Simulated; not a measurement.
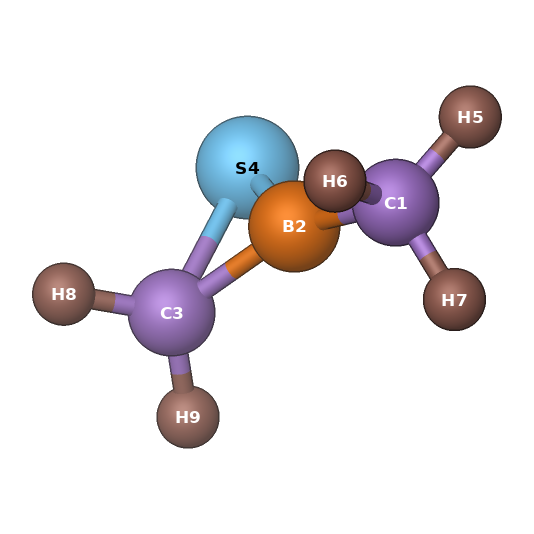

The atoms are numbered. Computed geometry: PBE0-D4/def2-TZVP optimisation. No frequency run is at hand to confirm it as a minimum.

> Describe the coordination of atom 1.

C1 has 4 neighbours (B2 at 1.54, H5 at 1.09, H6 at 1.10, H7 at 1.10 Å); the arrangement is tetrahedral.

> Which bond is the longest?

C3–S4, 1.863 Å.

> What is the dihedral angle C1–B2–S4–C3?

180° in size, that is anti.

Run time: the PBE0-D4/def2-TZVP run behind this (9 atoms in its input) needed 18 s (wall time) on 2 threads of Arm Neoverse V2. The host was shared with other jobs. The program was a development build.
